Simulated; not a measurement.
Nudged elastic band of C$_{18}$H$_{3}$N (part 1 of 2)

System: C$_{18}$H$_{3}$N (slab, 22 atoms in the cell).
Method: DFT PBE-D3(BJ), scalar-relativistic, plane waves, PAW, no spin polarisation.

The run did not end well. It belongs to a series of runs on one base structure; here: band between the two ends.

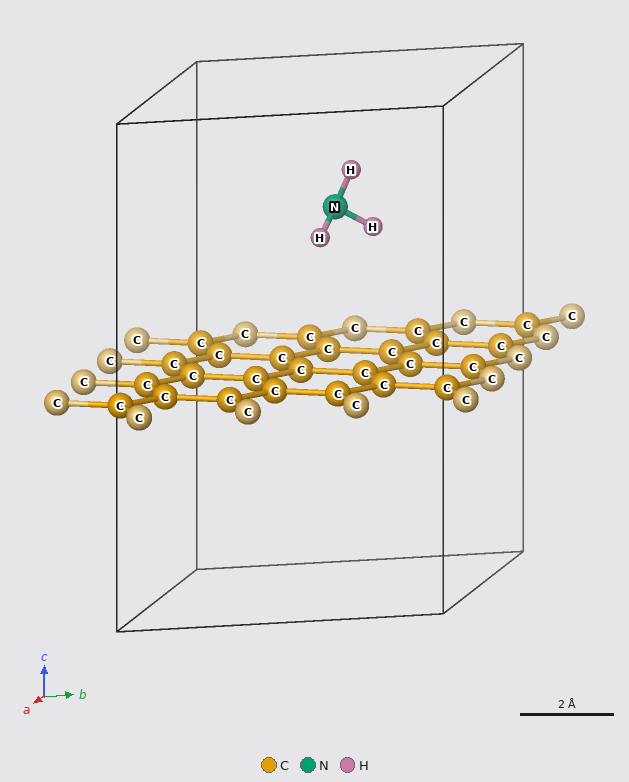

**Figure 1.** The starting structure (ball-and-stick view of the cell of the calculation, with the vacuum cut short, seen slightly off an axis; neighbours outside the cell are drawn fainter).

What the run reported

| quantity | value |
| --- | --- |
| outcome | not converged |
| barrier, forward (band not converged) | 0.017 eV |
| barrier, backward | 0.018 eV |
| hardware | 1 thread of Arm Neoverse V1, 24 GiB of memory available, shared host |
| wall time | 22 min |
| peak memory | 1 GiB |

Diagnosis

The run did not converge: “NEB band did not converge after 30 iterations: max|band force component| = 3.25e-1 eV/Å (threshold 3.0e-2); raise `neb.max_iterations` in a new run, which can start from the last band evaluated (`neb.initial_path`, with `crystal.atoms` and `neb.final_atoms` set to its first and last images), add images, or start from endpoints closer to local minima …” Its last values are not results.

Input
```yaml
crystal:
  lattice:
    - [7.398, 0.0, 0.0]
    - [-3.699, 6.406856, 0.0]
    - [0.0, 0.0, 13.0]
  atoms:
    - { symbol: C, position: [0.01210352, 0.01479105, 0.05099655] }
    - { symbol: C, position: [0.23685633, 0.12716466, 0.05088568] }
    - { symbol: C, position: [0.01439305, 0.34963287, 0.05084525] }
    - { symbol: C, position: [0.23454259, 0.45969035, 0.05050852] }
    - { symbol: C, position: [0.01364825, 0.68070275, 0.05105679] }
    - { symbol: C, position: [0.23528685, 0.79154115, 0.05099815] }
    - { symbol: C, position: [0.34769849, 0.01636647, 0.05101801] }
    - { symbol: C, position: [0.56793827, 0.12642821, 0.05104126] }
    - { symbol: C, position: [0.34691273, 0.34732698, 0.05055716] }
    - { symbol: C, position: [0.5685937, 0.45815561, 0.0507186] }
    - { symbol: C, position: [0.34537934, 0.68136271, 0.05063024] }
    - { symbol: C, position: [0.57025358, 0.79385943, 0.0506849] }
    - { symbol: C, position: [0.68038385, 0.01407643, 0.05095651] }
    - { symbol: C, position: [0.90201937, 0.12488423, 0.05098152] }
    - { symbol: C, position: [0.67877592, 0.34806291, 0.05103117] }
    - { symbol: C, position: [0.9035937, 0.46046804, 0.05101474] }
    - { symbol: C, position: [0.68108371, 0.6830306, 0.05072509] }
    - { symbol: C, position: [0.90130219, 0.79315282, 0.05099283] }
    - { symbol: "N", position: [0.39173041, 0.52032781, 0.30800926] }
    - { symbol: H, position: [0.37643078, 0.63218715, 0.26928473] }
    - { symbol: H, position: [0.49903459, 0.50058121, 0.26745383] }
    - { symbol: H, position: [0.46133569, 0.58627958, 0.37653262] }
basis:
  ecutwfc: 420.0
kpoints:
  mp_grid: { grid: [2, 2, 1] }
hamiltonian:
  xc: pbe
  dispersion: d3bj
scf:
  occupations: { method: gaussian, width: 0.05 }
  lower_state_search: "off"
neb:
  images: 5
  f_tol: 0.03
  initial_path: idpp
  max_iterations: 30
  final_atoms:
    - { symbol: C, position: [0.00469405, 0.00216551, 0.05416884] }
    - { symbol: C, position: [0.22852934, 0.11404922, 0.05385285] }
    - { symbol: C, position: [0.00501962, 0.3375739, 0.05419814] }
    - { symbol: C, position: [0.22817347, 0.44916612, 0.05384695] }
    - { symbol: C, position: [0.00686882, 0.67063933, 0.05441383] }
    - { symbol: C, position: [0.22642618, 0.78044056, 0.05442898] }
    - { symbol: C, position: [0.33832883, 0.00433696, 0.05423254] }
    - { symbol: C, position: [0.56153776, 0.11587187, 0.05441356] }
    - { symbol: C, position: [0.34008968, 0.33716485, 0.05350814] }
    - { symbol: C, position: [0.55968441, 0.44703567, 0.05395456] }
    - { symbol: C, position: [0.33798048, 0.66878237, 0.05427811] }
    - { symbol: C, position: [0.56198173, 0.78080697, 0.05437317] }
    - { symbol: C, position: [0.67355147, 0.0039635, 0.05446948] }
    - { symbol: C, position: [0.89312911, 0.11370656, 0.05429031] }
    - { symbol: C, position: [0.6713623, 0.33545385, 0.05434766] }
    - { symbol: C, position: [0.89528184, 0.44741608, 0.0544096] }
    - { symbol: C, position: [0.67176335, 0.67103929, 0.05427057] }
    - { symbol: C, position: [0.89491, 0.7826277, 0.05435414] }
    - { symbol: "N", position: [0.30824851, 0.34976899, 0.30877558] }
    - { symbol: H, position: [0.28450135, 0.46628068, 0.2821737] }
    - { symbol: H, position: [0.35435433, 0.38589482, 0.383654] }
    - { symbol: H, position: [0.43506482, 0.36544475, 0.26958534] }
  order_check: true
```

Launched with:
```bash
dft run input.yaml --threads 1 --pin off --max-ram 3072MiB --backend cpu --events-out ev --progress --plain --runs-dir out
```

The program's output
```
Warning: neb: disabling space-group detection — the band's intermediate images generally break the endpoint symmetry, so no spatial operation reduces the k-mesh or symmetrises the density, except that a semilocal band can use its path's symmetry ahead of convergence; time reversal is kept, so that k and −k are solved as one point where they differ and the mesh holds both, and exact exchange and, on two spinor components, a DFT+U term hold to it where the run has them: on two components no moment then forms, and a state that bears one, which a typed moment (crystal.atoms[].spin; refused beside efield: under a hybrid functional) reaches, can lie lower, under hf by electronvolts; crystal.symmetry.detect: false (a key that needs symmetry detection or time reversal refuses this as the deck is read) with time_reversal: false beside it drops time reversal too
Engine: dft, aarch64-unknown-linux-gnu
Pseudopotentials: kind: paw
Pseudopotential: C, paw, valence charge 4, recommended cutoff 420 eV (normal), C.paw
Pseudopotential: N, paw, valence charge 5, recommended cutoff 420 eV (normal), N.paw
Pseudopotential: H, paw, valence charge 1, recommended cutoff 420 eV (normal), H.paw
Functional definition: PBE
  parameter kappa = 0.804
  parameter beta = 0.06672455060314922
  exchange = pbe_x(kappa = kappa, mu = beta*pi^2/3)
  correlation = pbe_c(beta = beta)
NEB image 0
Crystal: 22 atoms, lattice volume = 616.173 Å³
Basis set: ecut = 420 eV, 12055 PW (Γ), exchange–correlation on 100×100×180 points (8 copies of the dense FFT grid, shifted against one another)
Bands: 62, of which v1, the nominal top of the filled ones, is band 40 counted from 1 (39 counted from 0)
Symmetry: 1 space group operations
k-points: 4
Non-local potential: C, projectors of the file, l = 0: 2, l = 1: 2, l = 2: 1
Non-local potential: N, projectors of the file, l = 0: 2, l = 1: 2, l = 2: 1
Non-local potential: H, projectors of the file, l = 0: 2, l = 1: 1
PAW form: soft (Blöchl's): semilocal exchange-correlation on the pseudo side does not see the compensation charge
PAW one-centre angular grid: C, 110 points (default); XC on 64 Gauss nodes
PAW one-centre angular grid: N, 110 points (default); XC on 64 Gauss nodes
PAW one-centre angular grid: H, 110 points (default); XC on 64 Gauss nodes
Initial density: superposition of atomic densities (neutral atoms: chi_scale 0, normalization atom), corrected by the library's trained network
Initial wavefunctions: pseudopotential atomic-orbital guess
Functional: x = pbe(κ = 0.804, μ = 0.2195149727645171), c = pbe(β = 0.06672455060314922)
SCF iter   1: F=—  HF=-4950.911066 eV  |F-HF|=—  |Δ(HF+E_count)|=         —  Δρ=2.91e-3  dr2=5.43e-2  ethr=1.77e-3  ⟨swp⟩=12.5  Hψ=1570  notcnv=0  defer=28
preconditioner: auto → Resta (q_TF=auto, 1.941 Å⁻¹)  ε∞=1.9  [insulator: Δε(μ)=0.231 eV  Ē_g=14.452 eV  σ=0.050 eV  W_gap=1.00  n_scr=68 (ndim 8)  ℏωp=13.4 eV  f_vac=0.644  D(μ)=0.08/eV (n_scr^D=0)  ε∞_Penn≈1.9  vacuum switching on, ρ_ref=1.5e-2 e/Å³]
SCF iter   2: F=—  HF=-4950.904438 eV  |F-HF|=—  |Δ(HF+E_count)|=   6.63e-3  Δρ=1.38e-3  dr2=8.91e-3  ethr=6.78e-5  ⟨swp⟩=2.0  Hψ=389  notcnv=0  defer=56
SCF iter   3: F=—  HF=-4950.906043 eV  |F-HF|=—  |Δ(HF+E_count)|=   1.61e-3  Δρ=5.14e-4  dr2=1.58e-3  ethr=1.11e-5  ⟨swp⟩=2.2  Hψ=337  notcnv=0  defer=56
SCF iter   4: F=—  HF=-4950.906388 eV  |F-HF|=—  |Δ(HF+E_count)|=   3.45e-4  Δρ=1.47e-4  dr2=9.52e-5  ethr=1.97e-6  ⟨swp⟩=2.0  Hψ=332  notcnv=0  defer=56
SCF iter   5: F=—  HF=-4950.906335 eV  |F-HF|=—  |Δ(HF+E_count)|=   5.32e-5  Δρ=9.15e-5  dr2=7.24e-5  ethr=1.19e-7  ⟨swp⟩=2.0  Hψ=344  notcnv=0  defer=56
SCF iter   6: F=—  HF=-4950.906328 eV  |F-HF|=—  |Δ(HF+E_count)|=   6.38e-6  Δρ=1.96e-5  dr2=2.23e-6  ethr=9.04e-8  ⟨swp⟩=2.0  Hψ=285  notcnv=0  defer=56
SCF iter   7: F=—  HF=-4950.906329 eV  |F-HF|=—  |Δ(HF+E_count)|=   6.98e-7  Δρ=7.62e-6  dr2=3.71e-7  ethr=2.79e-9  ⟨swp⟩=2.0  Hψ=333  notcnv=0  defer=56
SCF iter   8: F=-4950.906329 eV  HF=-4950.906329 eV  |F-HF|=5.53e-8  |Δ(HF+E_count)|=   7.54e-8  Δρ=2.64e-6  dr2=2.45e-8  ethr=1.25e-10  ⟨swp⟩=5.0  Hψ=789  notcnv=0
SCF 1 converged in 8 iterations: F = -4950.906329 eV  dr2 = 2.45e-8
  greatest PAW one-centre occupation: 0.801 electrons in one spin orbital (limit 2), on the N atom at site 18 (counted from 0), in its partial waves of l = 0
NSCF: frozen V_eff on 4 k-points
NEB image 6
SCF iter   1: F=—  HF=-4950.908980 eV  |F-HF|=—  |Δ(HF+E_count)|=         —  Δρ=2.83e-3  dr2=5.01e-2  ethr=1.77e-3  ⟨swp⟩=12.5  Hψ=1597  notcnv=0  defer=33
preconditioner: auto → Resta (q_TF=auto, 1.941 Å⁻¹)  ε∞=1.9  [insulator: Δε(μ)=0.239 eV  Ē_g=14.392 eV  σ=0.050 eV  W_gap=1.00  n_scr=68 (ndim 8)  ℏωp=13.4 eV  f_vac=0.646  D(μ)=0.07/eV (n_scr^D=0)  ε∞_Penn≈1.9  vacuum switching on, ρ_ref=1.5e-2 e/Å³]
SCF iter   2: F=—  HF=-4950.904231 eV  |F-HF|=—  |Δ(HF+E_count)|=   4.75e-3  Δρ=1.34e-3  dr2=8.63e-3  ethr=6.26e-5  ⟨swp⟩=2.0  Hψ=375  notcnv=0  defer=55
SCF iter   3: F=—  HF=-4950.906352 eV  |F-HF|=—  |Δ(HF+E_count)|=   2.12e-3  Δρ=5.23e-4  dr2=1.88e-3  ethr=1.08e-5  ⟨swp⟩=2.2  Hψ=352  notcnv=0  defer=55
SCF iter   4: F=—  HF=-4950.906494 eV  |F-HF|=—  |Δ(HF+E_count)|=   1.42e-4  Δρ=1.91e-4  dr2=2.19e-4  ethr=2.35e-6  ⟨swp⟩=2.0  Hψ=334  notcnv=0  defer=55
SCF iter   5: F=—  HF=-4950.906667 eV  |F-HF|=—  |Δ(HF+E_count)|=   1.72e-4  Δρ=1.08e-4  dr2=8.44e-5  ethr=2.74e-7  ⟨swp⟩=2.0  Hψ=324  notcnv=0  defer=55
SCF iter   6: F=—  HF=-4950.906757 eV  |F-HF|=—  |Δ(HF+E_count)|=   9.07e-5  Δρ=2.25e-5  dr2=2.98e-6  ethr=1.06e-7  ⟨swp⟩=2.0  Hψ=277  notcnv=0  defer=55
SCF iter   7: F=—  HF=-4950.906759 eV  |F-HF|=—  |Δ(HF+E_count)|=   1.91e-6  Δρ=7.79e-6  dr2=4.82e-7  ethr=3.72e-9  ⟨swp⟩=2.0  Hψ=334  notcnv=0  defer=55
SCF iter   8: F=-4950.906759 eV  HF=-4950.906759 eV  |F-HF|=8.50e-8  |Δ(HF+E_count)|=   7.04e-9  Δρ=2.72e-6  dr2=2.91e-8  ethr=1.25e-10  ⟨swp⟩=5.0  Hψ=813  notcnv=0
SCF 2 converged in 8 iterations: F = -4950.906759 eV  dr2 = 2.91e-8
NSCF: frozen V_eff on 4 k-points
NEB end point (image 0): max|allowed force component| = 2.760e-2 eV/Å (the criterion of neb.relax_end_points is 1.000e-2)
NEB end point (image 6): max|allowed force component| = 1.205e-2 eV/Å (the criterion of neb.relax_end_points is 1.000e-2)
NEB image 1
SCF iter   1: F=—  HF=-4950.846994 eV  |F-HF|=—  |Δ(HF+E_count)|=         —  Δρ=2.91e-3  dr2=5.79e-2  ethr=1.77e-3  ⟨swp⟩=12.5  Hψ=1550  notcnv=0  defer=29
preconditioner: auto → Resta (q_TF=auto, 1.941 Å⁻¹)  ε∞=1.9  [insulator: Δε(μ)=0.209 eV  Ē_g=14.463 eV  σ=0.050 eV  W_gap=1.00  n_scr=68 (ndim 8)  ℏωp=13.4 eV  f_vac=0.643  D(μ)=0.24/eV (n_scr^D=0)  ε∞_Penn≈1.9  vacuum switching on, ρ_ref=1.5e-2 e/Å³]
SCF iter   2: F=—  HF=-4950.838861 eV  |F-HF|=—  |Δ(HF+E_count)|=   8.13e-3  Δρ=1.41e-3  dr2=9.64e-3  ethr=7.24e-5  ⟨swp⟩=2.2  Hψ=441  notcnv=0  defer=55
SCF iter   3: F=—  HF=-4950.839567 eV  |F-HF|=—  |Δ(HF+E_count)|=   7.07e-4  Δρ=5.29e-4  dr2=1.86e-3  ethr=1.21e-5  ⟨swp⟩=2.2  Hψ=333  notcnv=0  defer=55
SCF iter   4: F=—  HF=-4950.840026 eV  |F-HF|=—  |Δ(HF+E_count)|=   4.59e-4  Δρ=1.44e-4  dr2=1.13e-4  ethr=2.33e-6  ⟨swp⟩=2.0  Hψ=332  notcnv=0  defer=55
[...]
  greatest PAW one-centre occupation: 0.798 electrons in one spin orbital (limit 2), on the N atom at site 18 (counted from 0), in its partial waves of l = 0
NEB image 2
preconditioner: auto → Resta (q_TF=auto, 1.941 Å⁻¹)  ε∞=1.9  [insulator: Δε(μ)=0.193 eV  Ē_g=14.475 eV  σ=0.050 eV  W_gap=0.99  n_scr=68 (ndim 8)  ℏωp=13.4 eV  f_vac=0.643  D(μ)=0.46/eV (n_scr^D=0)  ε∞_Penn≈1.9  vacuum switching on, ρ_ref=1.5e-2 e/Å³]
preconditioner: auto → LDOS  [insulator: Δε(μ)=0.176 eV  Ē_g=14.462 eV  σ=0.050 eV  W_gap=0.99  n_scr=68 (ndim 8)  ℏωp=13.4 eV  f_vac=0.644  D(μ)=0.80/eV (n_scr^D=2)  ε∞_Penn≈1.9  β→1.0]
  greatest PAW one-centre occupation: 0.794 electrons in one spin orbital (limit 2), on the N atom at site 18 (counted from 0), in its partial waves of l = 0
NEB image 3
preconditioner: auto → Resta (q_TF=auto, 1.941 Å⁻¹)  ε∞=1.9  [insulator: Δε(μ)=0.188 eV  Ē_g=14.331 eV  σ=0.050 eV  W_gap=0.99  n_scr=68 (ndim 8)  ℏωp=13.4 eV  f_vac=0.645  D(μ)=0.58/eV (n_scr^D=0)  ε∞_Penn≈1.9  vacuum switching on, ρ_ref=1.5e-2 e/Å³]
preconditioner: auto → LDOS  [insulator: Δε(μ)=0.173 eV  Ē_g=14.294 eV  σ=0.050 eV  W_gap=0.99  n_scr=68 (ndim 8)  ℏωp=13.4 eV  f_vac=0.646  D(μ)=0.98/eV (n_scr^D=2)  ε∞_Penn≈1.9  β→1.0]
  greatest PAW one-centre occupation: 0.784 electrons in one spin orbital (limit 2), on the N atom at site 18 (counted from 0), in its partial waves of l = 0
NEB image 4
preconditioner: auto → Resta (q_TF=auto, 1.941 Å⁻¹)  ε∞=1.9  [insulator: Δε(μ)=0.188 eV  Ē_g=14.289 eV  σ=0.050 eV  W_gap=0.99  n_scr=68 (ndim 8)  ℏωp=13.4 eV  f_vac=0.646  D(μ)=0.47/eV (n_scr^D=0)  ε∞_Penn≈1.9  vacuum switching on, ρ_ref=1.5e-2 e/Å³]
NEB image 5
preconditioner: auto → Resta (q_TF=auto, 1.941 Å⁻¹)  ε∞=1.9  [insulator: Δε(μ)=0.215 eV  Ē_g=14.333 eV  σ=0.050 eV  W_gap=1.00  n_scr=68 (ndim 8)  ℏωp=13.4 eV  f_vac=0.646  D(μ)=0.19/eV (n_scr^D=0)  ε∞_Penn≈1.9  vacuum switching on, ρ_ref=1.5e-2 e/Å³]
  greatest PAW one-centre occupation: 0.800 electrons in one spin orbital (limit 2), on the N atom at site 18 (counted from 0), in its partial waves of l = 0
NEB iter   1: max|band force component| = 1.709e0 eV/Å  barrier→ = 0.3907 eV  barrier← = 0.3911 eV  Δτ_max = 0.1969 Å  (57 SCF iters)
NEB image 1
Initial density: handed on by an earlier stage of this run
Initial wavefunctions: those handed on with the density
preconditioner: auto → Resta (q_TF=auto, 1.941 Å⁻¹)  ε∞=1.9  [insulator: Δε(μ)=0.202 eV  Ē_g=14.374 eV  σ=0.050 eV  W_gap=1.00  n_scr=68 (ndim 8)  ℏωp=13.4 eV  f_vac=0.649  D(μ)=0.33/eV (n_scr^D=0)  ε∞_Penn≈1.9  vacuum switching on, ρ_ref=1.5e-2 e/Å³]
  greatest PAW one-centre occupation: 0.799 electrons in one spin orbital (limit 2), on the N atom at site 18 (counted from 0), in its partial waves of l = 0
NEB image 2
preconditioner: auto → Resta (q_TF=auto, 1.941 Å⁻¹)  ε∞=1.9  [insulator: Δε(μ)=0.193 eV  Ē_g=14.369 eV  σ=0.050 eV  W_gap=0.99  n_scr=68 (ndim 8)  ℏωp=13.4 eV  f_vac=0.649  D(μ)=0.43/eV (n_scr^D=0)  ε∞_Penn≈1.9  vacuum switching on, ρ_ref=1.5e-2 e/Å³]
  greatest PAW one-centre occupation: 0.795 electrons in one spin orbital (limit 2), on the N atom at site 18 (counted from 0), in its partial waves of l = 0
NEB image 3
preconditioner: auto → Resta (q_TF=auto, 1.941 Å⁻¹)  ε∞=1.9  [insulator: Δε(μ)=0.189 eV  Ē_g=14.177 eV  σ=0.050 eV  W_gap=0.99  n_scr=68 (ndim 8)  ℏωp=13.4 eV  f_vac=0.648  D(μ)=0.49/eV (n_scr^D=0)  ε∞_Penn≈1.9  vacuum switching on, ρ_ref=1.5e-2 e/Å³]
  greatest PAW one-centre occupation: 0.790 electrons in one spin orbital (limit 2), on the N atom at site 18 (counted from 0), in its partial waves of l = 0
NEB image 4
preconditioner: auto → Resta (q_TF=auto, 1.941 Å⁻¹)  ε∞=1.9  [insulator: Δε(μ)=0.190 eV  Ē_g=14.119 eV  σ=0.050 eV  W_gap=0.99  n_scr=68 (ndim 8)  ℏωp=13.4 eV  f_vac=0.646  D(μ)=0.45/eV (n_scr^D=0)  ε∞_Penn≈1.9  vacuum switching on, ρ_ref=1.4e-2 e/Å³]
NEB image 5
preconditioner: auto → Resta (q_TF=auto, 1.941 Å⁻¹)  ε∞=1.9  [insulator: Δε(μ)=0.207 eV  Ē_g=14.183 eV  σ=0.050 eV  W_gap=1.00  n_scr=68 (ndim 8)  ℏωp=13.4 eV  f_vac=0.647  D(μ)=0.27/eV (n_scr^D=0)  ε∞_Penn≈1.9  vacuum switching on, ρ_ref=1.5e-2 e/Å³]
NEB iter   2: max|band force component| = 1.320e0 eV/Å  barrier→ = 0.1732 eV  barrier← = 0.1736 eV  Δτ_max = 0.2000 Å  (43 SCF iters)
[... from here on the SCF iterations and repeated set-up lines of each step are left out, up to the last step ...]
NEB image 1
NEB image 2
NEB image 3
NEB image 4
NEB image 5
NEB iter   3: max|band force component| = 9.334e-1 eV/Å  barrier→ = 0.1463 eV  barrier← = 0.1467 eV  Δτ_max = 0.1976 Å  (41 SCF iters)
NEB image 1
NEB image 2
NEB image 3
NEB image 4
NEB image 5
NEB iter   4: max|band force component| = 1.286e-1 eV/Å  barrier→ = 0.0272 eV  barrier← = 0.0276 eV  CI = image 3  Δτ_max = 0.1940 Å  (40 SCF iters)
NEB image 1
NEB image 2
NEB image 3
NEB image 4
NEB image 5
NEB iter   5: max|band force component| = 7.492e-2 eV/Å  barrier→ = 0.0192 eV  barrier← = 0.0196 eV  CI = image 3  Δτ_max = 0.1972 Å  (39 SCF iters)
NEB image 1
NEB image 2
NEB image 3
NEB image 4
NEB image 5
NEB iter   6: max|band force component| = 1.080e-1 eV/Å  barrier→ = 0.0158 eV  barrier← = 0.0162 eV  CI = image 3  Δτ_max = 0.1004 Å  (38 SCF iters)
NEB image 1
NEB image 2
NEB image 3
NEB image 4
NEB image 5
NEB iter   7: max|band force component| = 1.268e-1 eV/Å  barrier→ = 0.0156 eV  barrier← = 0.0161 eV  CI = image 3  Δτ_max = 0.0501 Å  (35 SCF iters)
NEB image 1
NEB image 2
NEB image 3
NEB image 4
NEB image 5
NEB iter   8: max|band force component| = 1.019e-1 eV/Å  barrier→ = 0.0151 eV  barrier← = 0.0155 eV  CI = image 3  Δτ_max = 0.0501 Å  (35 SCF iters)
NEB image 1
NEB image 2
NEB image 3
NEB image 4
NEB image 5
NEB iter   9: max|band force component| = 8.286e-2 eV/Å  barrier→ = 0.0147 eV  barrier← = 0.0151 eV  CI = image 3  Δτ_max = 0.0503 Å  (35 SCF iters)
NEB image 1
NEB image 2
NEB image 3
NEB image 4
NEB image 5
NEB iter  10: max|band force component| = 1.726e-1 eV/Å  barrier→ = 0.0141 eV  barrier← = 0.0145 eV  CI = image 3  Δτ_max = 0.0251 Å  (38 SCF iters)
NEB image 1
NEB image 2
NEB image 3
NEB image 4
NEB image 5
NEB iter  11: max|band force component| = 5.438e-1 eV/Å  barrier→ = 0.0186 eV  barrier← = 0.0190 eV  CI = image 2  Δτ_max = 0.0125 Å  (35 SCF iters)
NEB image 1
NEB image 2
NEB image 3
NEB image 4
NEB image 5
NEB iter  12: max|band force component| = 4.373e-1 eV/Å  barrier→ = 0.0178 eV  barrier← = 0.0182 eV  CI = image 2  Δτ_max = 0.0251 Å  (29 SCF iters)
NEB image 1
NEB image 2
NEB image 3
NEB image 4
NEB image 5
NEB iter  13: max|band force component| = 3.364e-1 eV/Å  barrier→ = 0.0181 eV  barrier← = 0.0185 eV  CI = image 3  Δτ_max = 0.0499 Å  (33 SCF iters)
NEB image 1
NEB image 2
NEB image 3
NEB image 4
NEB image 5
NEB iter  14: max|band force component| = 1.904e-1 eV/Å  barrier→ = 0.0164 eV  barrier← = 0.0168 eV  CI = image 3  Δτ_max = 0.1006 Å  (32 SCF iters)
NEB image 1
NEB image 2
NEB image 3
NEB image 4
NEB image 5
NEB iter  15: max|band force component| = 3.446e0 eV/Å  barrier→ = 1.3109 eV  barrier← = 1.3113 eV  CI = image 1  Δτ_max = 0.0503 Å  (38 SCF iters)
NEB image 1
NEB image 2
NEB image 3
NEB image 4
NEB image 5
NEB iter  16: max|band force component| = 3.401e0 eV/Å  barrier→ = 1.2901 eV  barrier← = 1.2905 eV  CI = image 1  Δτ_max = 0.1000 Å  (33 SCF iters)
NEB image 1
NEB image 2
NEB image 3
NEB image 4
NEB image 5
NEB iter  17: max|band force component| = 3.297e0 eV/Å  barrier→ = 1.1962 eV  barrier← = 1.1966 eV  CI = image 1  Δτ_max = 0.2000 Å  (39 SCF iters)
NEB image 1
NEB image 2
NEB image 3
NEB image 4
NEB image 5
NEB iter  18: max|band force component| = 2.967e0 eV/Å  barrier→ = 0.9907 eV  barrier← = 0.9911 eV  CI = image 1  Δτ_max = 0.2000 Å  (38 SCF iters)
NEB image 1
NEB image 2
NEB image 3
NEB image 4
NEB image 5
NEB iter  19: max|band force component| = 2.509e0 eV/Å  barrier→ = 0.7030 eV  barrier← = 0.7035 eV  CI = image 1  Δτ_max = 0.1963 Å  (40 SCF iters)
NEB image 1
NEB image 2
NEB image 3
NEB image 4
NEB image 5
NEB iter  20: max|band force component| = 2.376e0 eV/Å  barrier→ = 0.6278 eV  barrier← = 0.6283 eV  CI = image 1  Δτ_max = 0.1983 Å  (37 SCF iters)
NEB image 1
NEB image 2
NEB image 3
NEB image 4
NEB image 5
NEB iter  21: max|band force component| = 2.233e0 eV/Å  barrier→ = 0.5596 eV  barrier← = 0.5601 eV  CI = image 1  Δτ_max = 0.1961 Å  (36 SCF iters)
NEB image 1
NEB image 2
NEB image 3
NEB image 4
NEB image 5
NEB iter  22: max|band force component| = 1.961e0 eV/Å  barrier→ = 0.4340 eV  barrier← = 0.4345 eV  CI = image 1  Δτ_max = 0.1966 Å  (37 SCF iters)
NEB image 1
NEB image 2
NEB image 3
NEB image 4
NEB image 5
NEB iter  23: max|band force component| = 1.839e0 eV/Å  barrier→ = 0.3879 eV  barrier← = 0.3883 eV  CI = image 1  Δτ_max = 0.1987 Å  (38 SCF iters)
NEB image 1
NEB image 2
NEB image 3
NEB image 4
NEB image 5
NEB iter  24: max|band force component| = 1.710e0 eV/Å  barrier→ = 0.3392 eV  barrier← = 0.3396 eV  CI = image 1  Δτ_max = 0.1973 Å  (38 SCF iters)
NEB image 1
NEB image 2
NEB image 3
NEB image 4
NEB image 5
NEB iter  25: max|band force component| = 1.176e0 eV/Å  barrier→ = 0.1639 eV  barrier← = 0.1643 eV  CI = image 1  Δτ_max = 0.1991 Å  (35 SCF iters)
NEB image 1
NEB image 2
NEB image 3
NEB image 4
NEB image 5
NEB iter  26: max|band force component| = 2.289
[...]
SCF 152 converged in 6 iterations: F = -4950.907025 eV  dr2 = 9.26e-8
NEB iter  30: max|band force component| = 3.250e-1 eV/Å  barrier→ = 0.0172 eV  barrier← = 0.0176 eV  CI = image 1  Δτ_max = 0.1964 Å  (36 SCF iters)
```
